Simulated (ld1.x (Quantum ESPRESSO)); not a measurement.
## Run report: Nd, pseudopotential generation

- system: neodymium (Nd, Z = 60), core [Kr] 4d10, reference valence 4f3 5s2 5p6 5d1 6s2 6p0, valence charge 14.
- method: RRKJ potential, LDA (PZ), scalar-relativistic, made with ld1.x (Quantum ESPRESSO) 7.5

## Input file
```
 &input
   title='Nd', zed=60., rel=1, dft='PZ', iswitch=3,
   config='[Xe] 4f3 5d1 6s2 6p0',
   nld=4, rlderiv=3.05, eminld=-5.0, emaxld=5.0, deld=0.02
 /
 &inputp
   pseudotype=2, tm=.false., lloc=3,
   nlcc=.true.,
   file_pseudopw='Nd.UPF', file_wfcaegen='ae.wfc', file_wfcncgen='nc.wfc', file_beta='beta', file_chi='chi'
 /
4
5S  1  0   2.00   0.00  1.85  1.85  0.0
5P  2  1   6.00   0.00  2.70  2.70  0.0
5D  3  2   1.00   0.00  2.80  2.80  0.0
4F  4  3   3.00   0.00  1.45  1.45  0.0
 &test
   configts(1)='4f3 5s2 5p6 5d1 6s2 6p0'
 /
```

Run as:
```bash
ld1.x < Nd.in > Nd.out
```

## Log
```
     Program LD1 v.7.5
     --------------------------- All-electron run ----------------------------

     Nd
     scalar relativistic calculation

     atomic number is 60.00
     dft =PZ   lsd =0 sic =0 latt =0  beta=0.20 tr2=1.0E-14
     Exchange-correlation= PZ
                           (   1   1   0   0   0   0   0)
     mesh =1257 r(mesh) = 100.04854 a.u. xmin = -7.00 dx = 0.01250
     1 Ry =  13.60569312 eV, c = 137.03599908

     n l     nl                  e(Ry)          e(Ha)          e(eV)
     1 0     1S 1( 2.00)     -3187.3754     -1593.6877    -43366.4511
     2 0     2S 1( 2.00)      -516.0248      -258.0124     -7020.8745
     2 1     2P 1( 6.00)      -461.5558      -230.7779     -6279.7867
     3 0     3S 1( 2.00)      -112.3579       -56.1789     -1528.7068
     3 1     3P 1( 6.00)       -95.1797       -47.5899     -1294.9862
     4 0     4S 1( 2.00)       -22.7111       -11.3555      -308.9999
     4 1     4P 1( 6.00)       -17.0691        -8.5346      -232.2375
     3 2     3D 1(10.00)       -71.2858       -35.6429      -969.8921
     5 0     5S 1( 2.00)        -3.2212        -1.6106       -43.8266
     5 1     5P 1( 6.00)        -1.8193        -0.9096       -24.7526
     4 2     4D 1(10.00)        -9.0434        -4.5217      -123.0413
     4 3     4F 1( 3.00)        -0.5234        -0.2617        -7.1213
     5 2     5D 1( 1.00)        -0.2251        -0.1126        -3.0628
     6 0     6S 1( 2.00)        -0.2950        -0.1475        -4.0143
     6 1     6P 1( 0.00)        -0.1033        -0.0516        -1.4053

     final scf error:  7.7E-15 reached in  34 iterations

     Etot =  -19234.058425 Ry,   -9617.029213 Ha, -261692.696444 eV

     Ekin =   20467.490993 Ry,   10233.745497 Ha,  278474.401452 eV
     Encl =  -46703.471626 Ry,  -23351.735813 Ha, -635433.102721 eV
     Eh   =    7431.692661 Ry,    3715.846330 Ha,  101113.329727 eV
     Exc  =    -429.770453 Ry,    -214.885227 Ha,   -5847.324902 eV

     normalization and overlap integrals

     s(1S/1S) =  1.000000  <r> =   0.0236  <r2> =    0.0008  r(max) =   0.0151
     s(2S/2S) =  1.000000  <r> =   0.1010  <r2> =    0.0120  r(max) =   0.0857
     s(2P/2P) =  1.000000  <r> =   0.0888  <r2> =    0.0096  r(max) =   0.0693
     s(3S/3S) =  1.000000  <r> =   0.2667  <r2> =    0.0812  r(max) =   0.2449
     s(3P/3P) =  1.000000  <r> =   0.2648  <r2> =    0.0812  r(max) =   0.2389
     s(4S/4S) =  1.000000  <r> =   0.6066  <r2> =    0.4153  r(max) =   0.5659
     s(4P/4P) =  1.000000  <r> =   0.6420  <r2> =    0.4687  r(max) =   0.5875
     s(3D/3D) =  1.000000  <r> =   0.2419  <r2> =    0.0689  r(max) =   0.1956
     s(5S/5S) =  1.000000  <r> =   1.4461  <r2> =    2.3520  r(max) =   1.3076
     s(5P/5P) =  1.000000  <r> =   1.6847  <r2> =    3.2232  r(max) =   1.4632
     s(4D/4D) =  1.000000  <r> =   0.7036  <r2> =    0.5742  r(max) =   0.6176
     s(4F/4F) =  1.000000  <r> =   0.9984  <r2> =    1.3168  r(max) =   0.6493
     s(5D/5D) =  1.000000  <r> =   2.8815  <r2> =   10.0989  r(max) =   2.1026
     s(6S/6S) =  1.000000  <r> =   4.1702  <r2> =   19.7200  r(max) =   3.5543
     s(6P/6P) =  1.000000  <r> =   5.7146  <r2> =   37.4341  r(max) =   4.7382

     ------------------------ End of All-electron run ------------------------

     --------------------- Generating NC pseudopotential ---------------------

      Generating local pot.: lloc=3, matching radius rcloc =   1.4500

      Computing core charge for nlcc:

       r > 1.01 : true rho core
       r < 1.01 : rho core = a sin(br)/r    a=  21.31  b=   2.68

      Integrated core pseudo-charge :  12.21

      Wfc   5S  rcut= 1.832  Estimated cut-off energy=       38.97 Ry
     l=   0 Node at 0.37933158
      This function has    1 nodes for 0 < r <    1.832

 %%%%%%%%%%%%%%%%%%%%%%%%%%%%%%%%%%%%%%%%%%%%%%%%%%%%%%%%%%%%%%%%%%%%%%%%%%%%%%
     Error in routine compute_phi (1):
     phi has nodes before r_c
 %%%%%%%%%%%%%%%%%%%%%%%%%%%%%%%%%%%%%%%%%%%%%%%%%%%%%%%%%%%%%%%%%%%%%%%%%%%%%%

     stopping ...
```

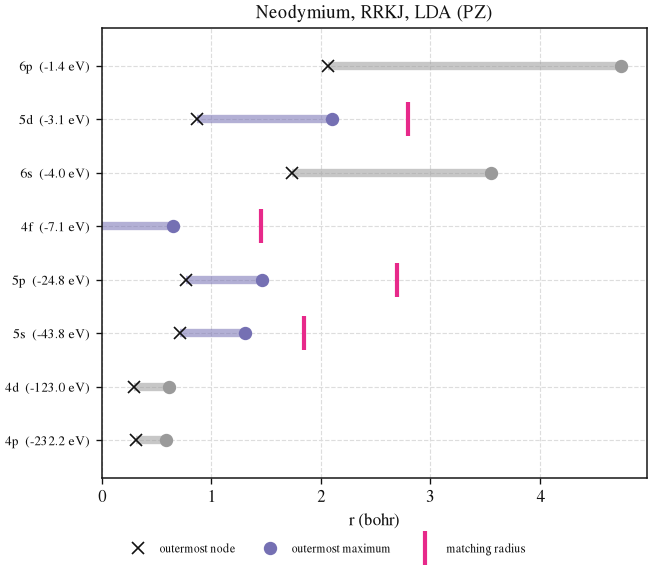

**Figure 1.** Outer shells of the all-electron reference atom: each bar runs from the outermost node (or the nucleus) to the outermost maximum of u(r); the tick is the radius chosen for the pseudo-wave. Shells without a tick have no pseudo-wave of their own. Levels, nodes and maxima are from ld1.x, scalar-relativistic.

- Radii against the shells: 5s: 1.85 bohr, outside the maximum; 5p: 2.70 bohr, outside the maximum; 4f: 1.45 bohr, outside the maximum; 5d: 2.80 bohr, outside the maximum.

## Outcome

- outcome: ended with an error
- hardware: 1 CPU thread, shared host

## What went wrong

The generator stopped with the message “compute_phi: phi has nodes before r_c”. In words: the RRKJ expansion in Bessel functions gave a pseudo-wave with a node inside its radius.

Run time: the calculation behind this lasted 0.16 s of wall time on one thread (processor not recorded).
